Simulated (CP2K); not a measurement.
# PM6 run of TaN3H6S (TaS(NH2)3)

What is the energy change on altering one bond length of TaN3H6S (TaS(NH2)3) at PM6? 

The results are computed with CP2K 2026.2.

5 further runs of the same task are left out: 5 set aside as unsound or not needed.

## (1) Starting point

TaN3H6S has 11 atoms, charge 0, and is taken as a singlet. SMILES: `[NH2][Ta]([NH2])([NH2])=[S]`. The shape comes from GFN2-xTB, which is rough for such elements, and wasn't checked as a minimum. This is one conformer, not always the lowest.

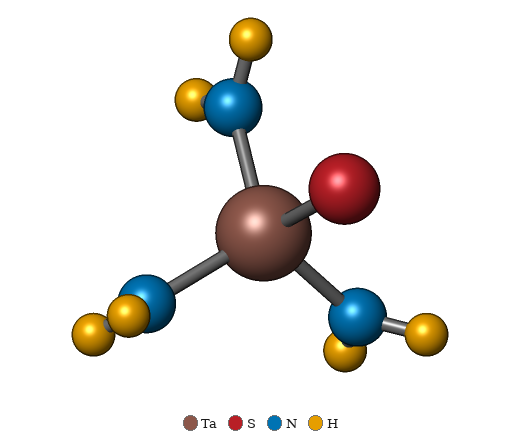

The structure, seen from a chosen angle (tantalum brown, sulfur red, nitrogen blue, hydrogen amber).

## (2) The energy at PM6

Contents of molecule.pdb:

```
HETATM    1 Ta   MOL A   1       0.003   0.001   0.284  1.00  0.00          TA
HETATM    2 S    MOL A   1       0.022   0.016   2.526  1.00  0.00           S
HETATM    3 N    MOL A   1       1.929  -0.019  -0.226  1.00  0.00           N
HETATM    4 H    MOL A   1       2.295  -0.032  -1.173  1.00  0.00           H
HETATM    5 H    MOL A   1       2.726  -0.015   0.402  1.00  0.00           H
HETATM    6 N    MOL A   1      -0.951   1.677  -0.211  1.00  0.00           N
HETATM    7 H    MOL A   1      -1.335   2.370   0.424  1.00  0.00           H
HETATM    8 H    MOL A   1      -1.144   1.998  -1.156  1.00  0.00           H
HETATM    9 N    MOL A   1      -0.983  -1.663  -0.191  1.00  0.00           N
HETATM   10 H    MOL A   1      -1.177  -1.995  -1.131  1.00  0.00           H
HETATM   11 H    MOL A   1      -1.386  -2.338   0.453  1.00  0.00           H
END
```

Contents of qs.inp:

```
&GLOBAL
  PROJECT qs
  RUN_TYPE ENERGY
  PRINT_LEVEL MEDIUM
&END GLOBAL

&FORCE_EVAL
  METHOD QS
  &DFT
    CHARGE 0
    MULTIPLICITY 1
    &QS
      METHOD PM6
      EPS_DEFAULT 1.0E-10
      &SE
        &COULOMB
          CUTOFF [angstrom] 50
          RC_RANGE [angstrom] 0
        &END COULOMB
        &EXCHANGE
          CUTOFF [angstrom] 50
          RC_RANGE [angstrom] 0
        &END EXCHANGE
      &END SE
    &END QS
    &POISSON
      PERIODIC NONE
      POISSON_SOLVER ANALYTIC
    &END POISSON
    &SCF
      SCF_GUESS ATOMIC
      EPS_SCF 1.0E-06
      MAX_SCF 80
      ADDED_MOS 2
      &DIAGONALIZATION
        ALGORITHM STANDARD
      &END DIAGONALIZATION
      &MIXING
        METHOD DIRECT_P_MIXING
        ALPHA 0.4
      &END MIXING
      &SMEAR ON
        METHOD FERMI_DIRAC
        ELECTRONIC_TEMPERATURE [K] 300
      &END SMEAR
    &END SCF
    &PRINT
      &MOMENTS
        PERIODIC F
        REFERENCE COM
        MAX_MOMENT 1
      &END MOMENTS
      &MO ON
        ENERGIES T
        OCCUPATION_NUMBERS T
        NDIGITS 6
        &EACH
          QS_SCF 0
        &END EACH
        ADD_LAST NUMERIC
      &END MO
      &HIRSHFELD OFF
      &END HIRSHFELD
    &END PRINT
  &END DFT
  &SUBSYS
    &CELL
      ABC [angstrom] 20.1 20.7 19.7
      PERIODIC NONE
    &END CELL
    &TOPOLOGY
      COORD_FILE_NAME molecule.pdb
      COORD_FILE_FORMAT PDB
      CONN_FILE_FORMAT OFF
      &CENTER_COORDINATES
      &END CENTER_COORDINATES
    &END TOPOLOGY
  &END SUBSYS
&END FORCE_EVAL
```

On the command line:

```sh
$ OMP_NUM_THREADS=1 cp2k.psmp -i qs.inp > qs.out 2>&1
```

Log:

```text
CP2K| version string:                                       CP2K version 2026.2
[...]
 GLOBAL| Method name                                                        CP2K
[...]
 GLOBAL| Run type                                                         ENERGY
[...]
                             - Atoms:                                         11
[...]
                             - Spherical basis functions:                     36
[...]
 Number of electrons:                                                         32
[...]
     1 P_Mix/Diag. 0.40E+00    0.0     0.77140291       -26.3447760464 -2.63E+01
[...]
    26 DIIS/Diag.  0.20E-06    0.0     0.00000087       -34.0191978862 -1.84E-12
  *** SCF run converged in    26 steps ***
  Core-core repulsion energy [eV]:                           2112.73060404387934
  Core Hamiltonian energy [eV]:                             -1500.13598229195122
  Two-electron integral energy [eV]:                        -3076.60814785175580
  Electronic energy [eV]:                                   -3038.44005621782890
  Electronic entropic energy:                                  -0.00000000000000
  Fermi energy:                                                -0.00457598017313
  Total energy [eV]:                                         -925.70945217394967
  Atomic reference energy [eV]:                               925.93935406350204
  Heat of formation [kcal/mol]:                                 5.30166394071758
[...]
 SE_DIPOLE| Moment [Debye]          0.04939076       0.02339132       4.76328471
 SE_DIPOLE| Derivative [a.u.]       0.00000000       0.00000000       0.00000000
 ENERGY| Total FORCE_EVAL ( QS ) energy [hartree]            -34.019197886215174
[...]
```

Wall time 0.93 s (1 thread of Intel Xeon Platinum 8488C (Sapphire Rapids), shared host); peak memory 0.19 GiB.

## (3) The distorted shape at the same level

Contents of molecule.pdb:

```
HETATM    1 Ta   MOL A   1      -0.363   0.014   1.231  1.00  0.00          TA
HETATM    2 S    MOL A   1      -0.344   0.029   3.473  1.00  0.00           S
HETATM    3 N    MOL A   1       1.562  -0.005   0.720  1.00  0.00           N
HETATM    4 H    MOL A   1       2.295  -0.032  -1.173  1.00  0.00           H
HETATM    5 H    MOL A   1       2.359  -0.002   1.349  1.00  0.00           H
HETATM    6 N    MOL A   1      -1.318   1.691   0.735  1.00  0.00           N
HETATM    7 H    MOL A   1      -1.702   2.383   1.371  1.00  0.00           H
HETATM    8 H    MOL A   1      -1.511   2.011  -0.209  1.00  0.00           H
HETATM    9 N    MOL A   1      -1.349  -1.650   0.756  1.00  0.00           N
HETATM   10 H    MOL A   1      -1.544  -1.982  -0.184  1.00  0.00           H
HETATM   11 H    MOL A   1      -1.753  -2.324   1.400  1.00  0.00           H
END
```

Contents of job.inp:

```
&GLOBAL
 PROJECT job
 RUN_TYPE ENERGY
 PRINT_LEVEL MEDIUM
&END
&FORCE_EVAL
 METHOD QS
 &DFT
  CHARGE 0
  MULTIPLICITY 1
  ! Quickstep
  &QS
   METHOD PM6
   EPS_DEFAULT 1.0E-10
   &SE
    &COULOMB
     CUTOFF [angstrom] 50
     RC_RANGE [angstrom] 0
    &END
    &EXCHANGE
     CUTOFF [angstrom] 50
     RC_RANGE [angstrom] 0
    &END
   &END
  &END
  ! isolated system
  &POISSON
   PERIODIC NONE
   POISSON_SOLVER ANALYTIC
  &END
  ! self-consistent field
  &SCF
   SCF_GUESS ATOMIC
   EPS_SCF 1.0E-06
   MAX_SCF 80
   ADDED_MOS 2
   &DIAGONALIZATION
    ALGORITHM STANDARD
   &END
   &MIXING
    METHOD DIRECT_P_MIXING
    ALPHA 0.4
   &END
   &SMEAR ON
    METHOD FERMI_DIRAC
    ELECTRONIC_TEMPERATURE [K] 300
   &END
  &END
  ! extra output
  &PRINT
   &MOMENTS
    PERIODIC F
    REFERENCE COM
    MAX_MOMENT 1
   &END
   &MO ON
    ENERGIES T
    OCCUPATION_NUMBERS T
    NDIGITS 6
    &EACH
     QS_SCF 0
    &END
    ADD_LAST NUMERIC
   &END
   &HIRSHFELD OFF
   &END
  &END
 &END
 &SUBSYS
  &CELL
   ABC [angstrom] 20.1 20.7 20.6
   PERIODIC NONE
  &END
  &TOPOLOGY
   COORD_FILE_NAME molecule.pdb
   COORD_FILE_FORMAT PDB
   CONN_FILE_FORMAT OFF
   &CENTER_COORDINATES
   &END
  &END
 &END
&END
```

On the command line:

```sh
$ OMP_NUM_THREADS=1 cp2k.psmp job.inp > job.out
```

Log:

```text
CP2K| version string:                                       CP2K version 2026.2
[...]
 GLOBAL| Method name                                                        CP2K
[...]
 GLOBAL| Run type                                                         ENERGY
[...]
                             - Atoms:                                         11
[...]
                             - Spherical basis functions:                     36
[...]
 Number of electrons:                                                         32
[...]
     1 P_Mix/Diag. 0.40E+00    0.0     0.77136866       -26.5783573677 -2.66E+01
[...]
    25 DIIS/Diag.  0.23E-06    0.0     0.00000076       -33.8270318381 -3.67E-12
  *** SCF run converged in    25 steps ***
  Core-core repulsion energy [eV]:                           2072.58966135223227
  Core Hamiltonian energy [eV]:                             -1490.97457110772029
  Two-electron integral energy [eV]:                        -3004.19087663611072
  Electronic energy [eV]:                                   -2993.07000942577542
  Electronic entropic energy:                                  -0.00000000000000
  Fermi energy:                                                -0.05009571554812
  Total energy [eV]:                                         -920.48034807354327
  Atomic reference energy [eV]:                               925.93935406350204
  Heat of formation [kcal/mol]:                               125.88767872012492
[...]
 SE_DIPOLE| Moment [Debye]         -0.32254418       0.04998665       5.74830501
 SE_DIPOLE| Derivative [a.u.]       0.00000000       0.00000000       0.00000000
 ENERGY| Total FORCE_EVAL ( QS ) energy [hartree]            -33.827031838065203
[...]
```

Run time: 0.93 s. Hardware: 1 thread of Intel Xeon Platinum 8488C (Sapphire Rapids), shared host; peak memory 0.19 GiB.

## (4) Results

At PM6:

```
                                                         quantity           value
                                        first shape: total energy    -34.01920 Eh
                                       first shape: dipole moment          4.76 D
                                         first shape: HOMO energy        -7.19 eV
                                         first shape: LUMO energy         0.75 eV
                                       first shape: HOMO–LUMO gap         7.95 eV
                                   first shape: heat of formation    5.3 kcal/mol
                                    distorted shape: total energy    -33.82703 Eh
                                   distorted shape: dipole moment          5.76 D
                                     distorted shape: HOMO energy        -7.01 eV
                                     distorted shape: LUMO energy        -0.49 eV
                                   distorted shape: HOMO–LUMO gap         6.53 eV
                               distorted shape: heat of formation  125.9 kcal/mol
energy change with the N3–H4 bond stretched from 1.015 to 2.030 Å        5.229 eV
```

One bond (distorted shape) is far stretched, which a spin-restricted single reference describes badly. With the N3–H4 bond stretched from 1.015 to 2.030 Å the energy rises by 5.23 eV (505 kJ/mol). The first shape isn't relaxed at this level, so the change isn't measured from a minimum. A restricted reference can't describe the breaking bond well at this length.
